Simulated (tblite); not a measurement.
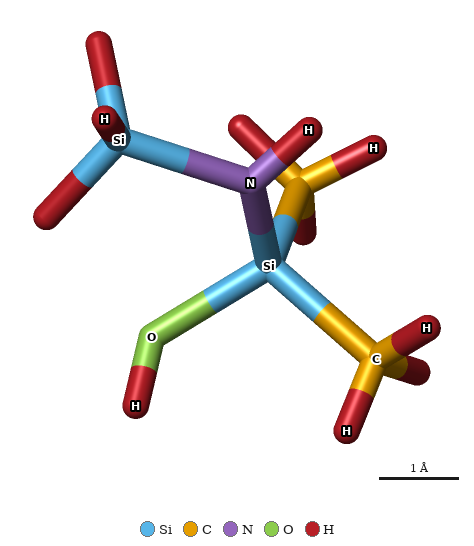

*The starting structure (stick view, seen at a tilt).*

Bond lengths as drawn: C–H 1.04 to 1.06 Å, C–Si 1.83 to 1.84 Å, H–N 1.01 Å, H–O 0.98 Å, H–Si 1.41 to 1.43 Å, N–Si 1.80 to 1.81 Å and O–Si 1.78 Å.

## Run report: C2H11NOSi2, geometry relaxation

C2H11NOSi2, SMILES C[Si](C)(O)N[SiH3], computed with GFN2-xTB geometry optimisation, gas phase (tblite 0.8.0).

## Input
```
{"job": {"kind": "relax", "xc": "GFN2-xTB", "basis": "xTB"}, "charge": 0, "multiplicity": 1}
Si     2.075548     0.010626    -1.569767
C      3.650763    -0.472020    -0.757777
C      1.743885    -1.101221    -2.979895
N      0.726711    -0.074204    -0.376069
Si     0.350703     1.447264     0.525550
O      2.219231     1.673288    -2.177934
H      3.818704     0.130072     0.094397
H      3.624673    -1.488396    -0.480642
H      4.454395    -0.332253    -1.416508
H      2.638266    -1.521306    -3.317686
H      1.118392    -1.874075    -2.672987
H      1.311819    -0.585921    -3.770973
H      0.638610    -0.940859     0.141125
H      0.629699     2.568116    -0.283348
H      1.157028     1.506550     1.704036
H     -1.024256     1.466703     0.927721
H      1.747457     2.018679    -2.959888
```

The first line tells a small driver script what to run in tblite; the rest is the geometry in Å.

Machine: 1 CPU thread, shared host.

Run as:
```bash
OMP_NUM_THREADS=1 python <driver script> task.json out
```

## Log
```
step      E/eV     max force
  0    -554.76905    3.863
  1    -555.21445    1.837
  2    -555.36993    0.689
  3    -555.39336    0.455
  4    -555.48633    0.789
  5    -555.51615    0.463
  6    -555.52743    0.247
  7    -555.53584    0.358
  8    -555.54803    0.444
  9    -555.55799    0.349
 10    -555.56595    0.246
 11    -555.57342    0.331
 12    -555.58390    0.503
 13    -555.59927    0.532
 14    -555.61479    0.326
 15    -555.62305    0.217
 16    -555.62664    0.149
 17    -555.63001    0.144
 18    -555.63304    0.192
 19    -555.63609    0.170
 20    -555.63882    0.136
 21    -555.64151    0.137
 22    -555.64410    0.154
 23    -555.64665    0.146
 24    -555.64847    0.093
 25    -555.65008    0.095
 26    -555.65200    0.120
 27    -555.65491    0.185
 28    -555.65804    0.169
 29    -555.66061    0.097
 30    -555.66268    0.108
 31    -555.66491    0.138
 32    -555.66703    0.137
 33    -555.66833    0.068
 34    -555.66880    0.053
 35    -555.66913    0.054
 36    -555.66952    0.073
 37    -555.67017    0.070
 38    -555.67051    0.040
 39    -555.67073    0.032
 40    -555.67085    0.029
 41    -555.67100    0.029
 42    -555.67117    0.028
 43    -555.67136    0.035
 44    -555.67157    0.045
 45    -555.67180    0.038
 46    -555.67204    0.036
 47    -555.67229    0.039
 48    -555.67254    0.064
 49    -555.67278    0.072
 50    -555.67302    0.060
 51    -555.67329    0.040
 52    -555.67362    0.048
 53    -555.67408    0.070
 54    -555.67473    0.082
 55    -555.67546    0.073
 56    -555.67609    0.046
 57    -555.67650    0.039
 58    -555.67679    0.042
 59    -555.67712    0.048
 60    -555.67760    0.073
 61    -555.67797    0.066
 62    -555.67865    0.067
 63    -555.67922    0.039
 64    -555.67946    0.029
 65    -555.67966    0.031
 66    -555.67990    0.039
 67    -555.68021    0.045
 68    -555.68065    0.048
 69    -555.68122    0.046
 70    -555.68180    0.041
 71    -555.68215    0.035
 72    -555.68232    0.036
 73    -555.68246    0.054
 74    -555.68272    0.046
 75    -555.68306    0.038
 76    -555.68334    0.048
 77    -555.68352    0.044
 78    -555.68381    0.036
 79    -555.68412    0.038
 80    -555.68442    0.043
 81    -555.68461    0.028
 82    -555.68479    0.030
 83    -555.68502    0.038
 84    -555.68528    0.053
 85    -555.68557    0.057
 86    -555.68585    0.035
 87    -555.68607    0.036
 88    -555.68627    0.035
 89    -555.68653    0.034
 90    -555.68676    0.037
 91    -555.68693    0.036
 92    -555.68707    0.030
 93    -555.68720    0.031
 94    -555.68730    0.026
 95    -555.68738    0.014
 96    -555.68742    0.016
 97    -555.68746    0.018
 98    -555.68750    0.015
 99    -555.68754    0.015
100    -555.68758    0.014
101    -555.68761    0.013
102    -555.68764    0.014
103    -555.68767    0.014
104    -555.68770    0.016
105    -555.68774    0.017
106    -555.68778    0.015
107    -555.68780    0.012
108    -555.68782    0.009
109    -555.68783    0.009
110    -555.68785    0.010
111    -555.68786    0.010
112    -555.68788    0.013
113    -555.68791    0.015
114    -555.68795    0.019
115    -555.68800    0.017
116    -555.68804    0.014
117    -555.68806    0.011
118    -555.68808    0.013
119    -555.68809    0.015
120    -555.68810    0.010
121    -555.68811    0.008
```

## Trajectory as extended XYZ (Å, eV, eV/Å), 13 of the 26 frames kept, from step=0 to step=121
```
17
Properties=species:S:1:pos:R:3:forces:R:3 step=0 energy=-554.76905
Si    2.0755    0.0106   -1.5698   -1.7660   3.3890   0.5650
C     3.6508   -0.4720   -0.7578    0.0720   0.3600   0.1760
C     1.7439   -1.1012   -2.9799    0.0990  -0.0150   0.1080
N     0.7267   -0.0742   -0.3761    0.5640   1.6150  -0.2160
Si    0.3507    1.4473    0.5255    0.2630  -1.9550  -0.5970
O     2.2192    1.6733   -2.1779   -0.3630  -1.7900   0.2960
H     3.8187    0.1301    0.0944    0.2650   0.4540   0.9170
H     3.6247   -1.4884   -0.4806    0.0040  -1.0710   0.4160
H     4.4544   -0.3323   -1.4165    1.1650   0.1480  -0.7990
H     2.6383   -1.5213   -3.3177    1.3150  -0.6810  -0.5850
H     1.1184   -1.8741   -2.6730   -1.0880  -1.2870   0.2740
H     1.3118   -0.5859   -3.7710   -0.8780   0.7150  -1.4050
H     0.6386   -0.9409    0.1411    0.0050   0.2900  -0.1690
H     0.6297    2.5681   -0.2833    0.1750   0.7450  -0.6790
H     1.1570    1.5065    1.7040    0.5050   0.0090   0.7280
H    -1.0243    1.4667    0.9277   -0.7030  -0.2100   0.0830
H     1.7475    2.0187   -2.9599    0.3670  -0.7160   0.8860
17
Properties=species:S:1:pos:R:3:forces:R:3 step=10 energy=-555.56595
Si    2.0684    0.0823   -1.5700   -0.0800  -0.2160  -0.0870
C     3.6918   -0.4383   -0.7383   -0.0310   0.0820  -0.0410
C     1.6953   -1.1263   -3.0085    0.0260   0.0060  -0.0130
N     0.7660    0.0899   -0.4064    0.0910   0.0080  -0.0380
Si    0.3552    1.4597    0.5723   -0.0350  -0.0030   0.0200
O     2.2829    1.6044   -2.1223   -0.0270  -0.1360  -0.1730
H     3.8958    0.1507    0.1489   -0.0310  -0.0240   0.0510
H     3.6336   -1.4848   -0.4530    0.1210   0.0460   0.0290
H     4.5306   -0.3057   -1.4104    0.0700  -0.0870  -0.0250
H     2.6322   -1.5487   -3.3604   -0.0010  -0.0280   0.0010
H     1.0531   -1.9596   -2.7391    0.0320   0.0870   0.1220
H     1.2362   -0.6421   -3.8661   -0.0390   0.0920   0.0780
H     0.5956   -0.8055    0.0258   -0.0950   0.0420  -0.0950
H     0.6001    2.6057   -0.2953   -0.0520   0.0770   0.1180
H     1.1843    1.5068    1.7924   -0.1100   0.0450  -0.0650
H    -1.0735    1.3477    0.9081    0.1150  -0.0550   0.0060
H     1.7340    1.8948   -2.8484    0.0450   0.0640   0.1140
17
Properties=species:S:1:pos:R:3:forces:R:3 step=20 energy=-555.63882
Si    2.1250    0.0304   -1.5888   -0.0690   0.0860  -0.0810
C     3.7496   -0.4457   -0.7327   -0.0660   0.0340  -0.0260
C     1.6777   -1.1617   -3.0089   -0.0070  -0.0130  -0.0020
N     0.8069    0.1524   -0.4491   -0.0320  -0.0370   0.0300
Si    0.3523    1.4774    0.5742    0.0080  -0.0270  -0.0190
O     2.3856    1.5134   -2.2186    0.0210   0.0810  -0.0290
H     3.9011    0.1799    0.1412    0.0640  -0.0350  -0.0010
H     3.7294   -1.4828   -0.4075    0.0550   0.0660  -0.0140
H     4.5968   -0.3091   -1.3975   -0.0140  -0.0380   0.0580
H     2.5808   -1.5974   -3.4281   -0.0440  -0.0340   0.0430
H     1.0283   -1.9737   -2.6994    0.0360   0.0050   0.0040
H     1.1814   -0.6343   -3.8208   -0.0340  -0.0230   0.0780
H     0.4554   -0.7376   -0.1283    0.0080   0.0550  -0.0710
H     0.5242    2.7160   -0.1893   -0.0290  -0.0930   0.0320
H     1.1355    1.5549    1.8213   -0.0070  -0.0250  -0.0870
H    -1.0552    1.2196    0.9091    0.0400   0.0330  -0.0190
H     1.7067    1.9292   -2.7474    0.0700  -0.0340   0.1030
17
Properties=species:S:1:pos:R:3:forces:R:3 step=30 energy=-555.66268
Si    2.1557    0.0517   -1.6064   -0.0250   0.0340   0.0700
C     3.7711   -0.4246   -0.7291   -0.0340  -0.0310  -0.0430
C     1.6552   -1.1775   -2.9720    0.0200  -0.0170   0.0020
N     0.7990    0.1612   -0.5126   -0.0580   0.0010   0.0610
Si    0.3463    1.4453    0.5557   -0.0100   0.0630  -0.0360
O     2.4587    1.5279   -2.2334   -0.0880   0.0010   0.0000
H     3.9428    0.1951    0.1479    0.0000  -0.0380  -0.1010
H     3.7444   -1.4618   -0.4060    0.0230   0.0370   0.0140
H     4.6160   -0.3090   -1.4015   -0.0010   0.0160   0.0780
H     2.5358   -1.6291   -3.4154    0.0100   0.0210  -0.0780
H     1.0301   -1.9888   -2.6153   -0.0140   0.0260   0.0640
H     1.1078   -0.6667   -3.7598    0.0260  -0.0540  -0.0110
H     0.3947   -0.7305   -0.2711    0.0170   0.0480  -0.0390
H     0.4731    2.7013   -0.1832    0.0250  -0.0020  -0.0220
H     1.1677    1.5145    1.7724   -0.0020  -0.0390  -0.0160
H    -1.0598    1.2109    0.9016    0.0310  -0.0540   0.0090
H     1.7431    2.0112   -2.6424    0.0800  -0.0110   0.0480
17
Properties=species:S:1:pos:R:3:forces:R:3 step=40 energy=-555.67085
Si    2.1626    0.0570   -1.6107    0.0030  -0.0070   0.0190
C     3.7770   -0.4246   -0.7351   -0.0060   0.0080  -0.0070
C     1.6505   -1.1888   -2.9564    0.0080  -0.0040   0.0030
N     0.7891    0.1774   -0.5408   -0.0110  -0.0090  -0.0140
Si    0.3408    1.4480    0.5412    0.0080  -0.0060   0.0070
O     2.4823    1.5350   -2.2206   -0.0060   0.0140  -0.0060
H     3.9483    0.2076    0.1305   -0.0110  -0.0140  -0.0020
H     3.7601   -1.4566   -0.3983   -0.0140   0.0150   0.0060
H     4.6276   -0.3075   -1.3982   -0.0080  -0.0020  -0.0090
H     2.5151   -1.6414   -3.4294    0.0230   0.0130  -0.0110
H     1.0447   -1.9923   -2.5515    0.0020  -0.0180  -0.0050
H     1.0702   -0.7036   -3.7356   -0.0120  -0.0120  -0.0030
H     0.3470   -0.7052   -0.3440   -0.0040  -0.0060  -0.0050
H     0.4624    2.7079   -0.1923   -0.0020   0.0120   0.0110
H     1.1818    1.4829    1.7443    0.0050   0.0180   0.0080
H    -1.0521    1.1728    0.9069    0.0140   0.0070  -0.0020
H     1.7740    2.0627   -2.5806    0.0130  -0.0080   0.0090
17
Properties=species:S:1:pos:R:3:forces:R:3 step=50 energy=-555.67302
Si    2.1507    0.0567   -1.6149    0.0190  -0.0150   0.0240
C     3.7620   -0.4253   -0.7367    0.0020   0.0090   0.0000
C     1.6578   -1.1992   -2.9585    0.0150   0.0110   0.0100
N     0.7709    0.1813   -0.5548    0.0200  -0.0090  -0.0060
Si    0.3520    1.4495    0.5419   -0.0230  -0.0040   0.0180
O     2.4866    1.5378   -2.2053   -0.0180   0.0310  -0.0480
H     3.9372    0.2125    0.1238   -0.0150  -0.0220   0.0130
H     3.7423   -1.4554   -0.3957    0.0010   0.0080   0.0160
H     4.6105   -0.3114   -1.4026    0.0060  -0.0150  -0.0110
H     2.5334   -1.6170   -3.4433    0.0130   0.0070  -0.0150
H     1.0897   -2.0260   -2.5451    0.0060  -0.0110  -0.0110
H     1.0487   -0.7369   -3.7290   -0.0170  -0.0020  -0.0010
H     0.3219   -0.7000   -0.3672   -0.0170   0.0180   0.0100
H     0.4656    2.7173   -0.1786    0.0000   0.0110  -0.0170
H     1.2012    1.4955    1.7392    0.0140  -0.0190  -0.0060
H    -1.0363    1.1705    0.9160   -0.0140   0.0110   0.0200
H     1.7875    2.0811   -2.5597    0.0060  -0.0110   0.0040
17
Properties=species:S:1:pos:R:3:forces:R:3 step=60 energy=-555.67760
Si    2.1284    0.0587   -1.6228    0.0280  -0.0280   0.0150
C     3.7294   -0.4334   -0.7285   -0.0140   0.0130   0.0100
C     1.6864   -1.2196   -2.9642    0.0300   0.0550   0.0340
N     0.7401    0.2058   -0.5752    0.0210  -0.0010  -0.0610
Si    0.3645    1.4610    0.5510   -0.0090  -0.0050  -0.0040
O     2.4841    1.5292   -2.2306    0.0090   0.0020   0.0010
H     3.9139    0.2102    0.1253   -0.0130   0.0060   0.0080
H     3.6923   -1.4573   -0.3709    0.0050  -0.0050  -0.0050
H     4.5802   -0.3423   -1.3956    0.0010  -0.0200   0.0100
H     2.5790   -1.5154   -3.5042    0.0180  -0.0140  -0.0260
H     1.2475   -2.1173   -2.5449   -0.0020  -0.0350   0.0340
H     0.9854   -0.8246   -3.6905   -0.0530   0.0470  -0.0210
H     0.2395   -0.6536   -0.4263   -0.0040  -0.0290  -0.0010
H     0.4584    2.7351   -0.1613    0.0010   0.0380  -0.0140
H     1.2685    1.4805    1.7052    0.0210  -0.0030   0.0300
H    -1.0098    1.1942    0.9806   -0.0050  -0.0030   0.0070
H     1.7939    2.1200   -2.5177   -0.0350  -0.0190  -0.0160
17
Properties=species:S:1:pos:R:3:forces:R:3 step=75 energy=-555.68306
Si    2.1307    0.0621   -1.6266   -0.0110  -0.0100  -0.0100
C     3.7067   -0.4410   -0.6969   -0.0050   0.0010  -0.0040
C     1.7077   -1.2156   -2.9714   -0.0190  -0.0120  -0.0310
N     0.7183    0.2237   -0.6144   -0.0040  -0.0130   0.0150
Si    0.3868    1.4668    0.5416    0.0140  -0.0150   0.0280
O     2.4675    1.5352   -2.2413    0.0010   0.0050  -0.0080
H     3.8870    0.2075    0.1543   -0.0080   0.0050  -0.0100
H     3.6407   -1.4609   -0.3308    0.0020   0.0080   0.0070
H     4.5719   -0.3799   -1.3488    0.0040   0.0060   0.0160
H     2.5750   -1.4095   -3.5952   -0.0140   0.0010   0.0150
H     1.3950   -2.1642   -2.5450    0.0120   0.0290  -0.0170
H     0.9109   -0.8706   -3.6247   -0.0010  -0.0040   0.0370
H     0.2060   -0.6310   -0.4722    0.0060   0.0060  -0.0050
H     0.4678    2.7570   -0.1451   -0.0040   0.0050  -0.0210
H     1.3303    1.4607    1.6661    0.0050  -0.0020   0.0090
H    -0.9713    1.2027    1.0211   -0.0070  -0.0080  -0.0140
H     1.7506    2.0882   -2.5416    0.0290  -0.0040  -0.0080
17
Properties=species:S:1:pos:R:3:forces:R:3 step=85 energy=-555.68557
Si    2.1332    0.0604   -1.6313   -0.0020  -0.0290  -0.0050
C     3.6976   -0.4370   -0.6809   -0.0070   0.0100  -0.0020
C     1.7002   -1.2114   -2.9766   -0.0130  -0.0160  -0.0130
N     0.7262    0.2189   -0.6127    0.0030   0.0070  -0.0230
Si    0.4043    1.4620    0.5444   -0.0160  -0.0340   0.0430
O     2.4804    1.5288   -2.2504    0.0020   0.0170   0.0000
H     3.8575    0.2256    0.1634    0.0140  -0.0090   0.0040
H     3.6231   -1.4512   -0.3012    0.0050   0.0080   0.0100
H     4.5766   -0.3845   -1.3142   -0.0030   0.0080   0.0010
H     2.5436   -1.3590   -3.6431   -0.0080   0.0150  -0.0170
H     1.4508   -2.1795   -2.5552   -0.0070   0.0030   0.0110
H     0.8557   -0.8892   -3.5791    0.0120  -0.0050   0.0060
H     0.1899   -0.6247   -0.4973    0.0170   0.0120   0.0070
H     0.4687    2.7524   -0.1450    0.0130   0.0040  -0.0030
H     1.3535    1.4553    1.6669   -0.0240   0.0060  -0.0320
H    -0.9532    1.1837    1.0173   -0.0080   0.0110   0.0180
H     1.7736    2.0805   -2.5757    0.0220  -0.0080  -0.0060
17
Properties=species:S:1:pos:R:3:forces:R:3 step=95 energy=-555.68738
Si    2.1364    0.0581   -1.6357   -0.0040  -0.0010  -0.0010
C     3.6907   -0.4305   -0.6642   -0.0080   0.0030  -0.0080
C     1.6920   -1.2095   -2.9826    0.0000  -0.0050  -0.0050
N     0.7232    0.2209   -0.6253   -0.0010   0.0040  -0.0010
Si    0.4050    1.4517    0.5464    0.0000   0.0060  -0.0010
O     2.5021    1.5225   -2.2546   -0.0010   0.0000   0.0030
H     3.8407    0.2427    0.1738    0.0070  -0.0100  -0.0030
H     3.6127   -1.4397   -0.2719    0.0110   0.0090   0.0000
H     4.5763   -0.3827   -1.2887   -0.0020  -0.0050   0.0040
H     2.5054   -1.3141   -3.6936   -0.0070   0.0050   0.0100
H     1.4971   -2.1920   -2.5649    0.0050   0.0080  -0.0030
H     0.8081   -0.9090   -3.5380    0.0030  -0.0030   0.0060
H     0.1920   -0.6259   -0.5115   -0.0020   0.0010   0.0090
H     0.4768    2.7418   -0.1434   -0.0070   0.0040   0.0070
H     1.3605    1.4467    1.6616   -0.0040  -0.0100  -0.0040
H    -0.9479    1.1785    1.0365    0.0020   0.0000  -0.0080
H     1.8106    2.0717   -2.6147    0.0070  -0.0060  -0.0040
17
Properties=species:S:1:pos:R:3:forces:R:3 step=105 energy=-555.68774
Si    2.1346    0.0572   -1.6344    0.0040   0.0060   0.0070
C     3.6893   -0.4304   -0.6614   -0.0070   0.0020  -0.0060
C     1.6902   -1.2078   -2.9834    0.0060  -0.0010   0.0060
N     0.7187    0.2234   -0.6282    0.0040   0.0040   0.0040
Si    0.4042    1.4531    0.5462   -0.0090   0.0060  -0.0110
O     2.5072    1.5205   -2.2518    0.0000  -0.0030   0.0030
H     3.8406    0.2452    0.1746    0.0030  -0.0080  -0.0090
H     3.6125   -1.4380   -0.2647    0.0030   0.0090  -0.0060
H     4.5750   -0.3852   -1.2862   -0.0080  -0.0040   0.0040
H     2.4962   -1.2945   -3.7048   -0.0010  -0.0040   0.0020
H     1.5158   -2.1950   -2.5690    0.0050  -0.0040  -0.0030
H     0.7948   -0.9181   -3.5252   -0.0040   0.0040   0.0020
H     0.1916   -0.6250   -0.5051    0.0020   0.0020  -0.0060
H     0.4744    2.7474   -0.1370   -0.0010  -0.0130   0.0100
H     1.3618    1.4356    1.6586    0.0000   0.0030   0.0070
H    -0.9490    1.1781    1.0350    0.0020   0.0040  -0.0030
H     1.8236    2.0645   -2.6337    0.0000  -0.0040  -0.0020
17
Properties=species:S:1:pos:R:3:forces:R:3 step=115 energy=-555.68800
Si    2.1371    0.0594   -1.6318    0.0010   0.0020   0.0070
C     3.6937   -0.4312   -0.6652   -0.0040  -0.0020   0.0030
C     1.6893   -1.2076   -2.9781    0.0050  -0.0010  -0.0050
N     0.7206    0.2273   -0.6273   -0.0020  -0.0010   0.0050
Si    0.3984    1.4532    0.5491   -0.0080   0.0070  -0.0130
O     2.5143    1.5223   -2.2477   -0.0100  -0.0090  -0.0060
H     3.8518    0.2445    0.1692    0.0080   0.0010  -0.0080
H     3.6150   -1.4374   -0.2658    0.0050   0.0000  -0.0080
H     4.5756   -0.3902   -1.2958   -0.0060  -0.0050   0.0120
H     2.4889   -1.2891   -3.7071    0.0000   0.0060  -0.0020
H     1.5258   -2.1979   -2.5657   -0.0020   0.0080   0.0070
H     0.7868   -0.9217   -3.5105    0.0000  -0.0050  -0.0010
H     0.1875   -0.6186   -0.5137    0.0030   0.0020  -0.0030
H     0.4705    2.7512   -0.1261    0.0010  -0.0100   0.0030
H     1.3498    1.4323    1.6664    0.0020  -0.0010   0.0110
H    -0.9582    1.1763    1.0276    0.0040   0.0010  -0.0010
H     1.8348    2.0583   -2.6480    0.0030   0.0030  -0.0010
17
Properties=species:S:1:pos:R:3:forces:R:3 step=121 energy=-555.68811
Si    2.1371    0.0606   -1.6303    0.0000   0.0030   0.0000
C     3.6947   -0.4323   -0.6666    0.0020  -0.0010  -0.0010
C     1.6904   -1.2070   -2.9763   -0.0020   0.0000  -0.0020
N     0.7209    0.2291   -0.6259   -0.0020  -0.0010   0.0010
Si    0.3960    1.4541    0.5505    0.0000  -0.0010   0.0020
O     2.5140    1.5225   -2.2478    0.0000   0.0030  -0.0070
H     3.8591    0.2438    0.1660   -0.0030  -0.0020   0.0010
H     3.6150   -1.4387   -0.2680   -0.0010   0.0010   0.0060
H     4.5751   -0.3951   -1.2988    0.0010   0.0000  -0.0050
H     2.4876   -1.2835   -3.7085   -0.0010   0.0000   0.0020
H     1.5332   -2.1976   -2.5626    0.0030   0.0020   0.0010
H     0.7842   -0.9266   -3.5052    0.0000   0.0000  -0.0010
H     0.1842   -0.6151   -0.5177    0.0000  -0.0040   0.0020
H     0.4709    2.7519   -0.1237    0.0020  -0.0010   0.0010
H     1.3430    1.4306    1.6722   -0.0010   0.0000   0.0010
H    -0.9613    1.1770    1.0263   -0.0010   0.0020  -0.0030
H     1.8375    2.0575   -2.6544    0.0010  -0.0010   0.0030
```

## Summary

```tsv
quantity	value
outcome	converged
total energy	−555.6881 eV
wall time	8.3 s
peak memory	0.18 GiB
```

Hardware: one thread of AMD EPYC 7571. The machine was shared with other jobs.
